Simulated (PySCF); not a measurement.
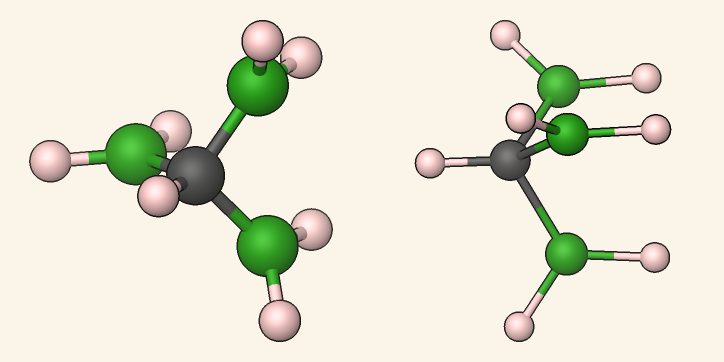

Simulated data, not a measurement (program: PySCF).

The same structure drawn twice, from different directions. Colours: boron green, carbon dark grey, hydrogen pink.

Identify the structure.

It has 11 atoms: 1 carbon, 7 hydrogen and 3 boron (CH7B3). SMILES: `BC(B)B`. It has no ring. Among its groups: B–H bond. This geometry has C3v symmetry. Coordination: 3 B trigonal planar; 1 C tetrahedral.

The PBE0-D3(BJ)/def2-SVP geometry optimisation behind this (11 atoms in its input) took 21 s of wall time on one thread (processor not recorded).
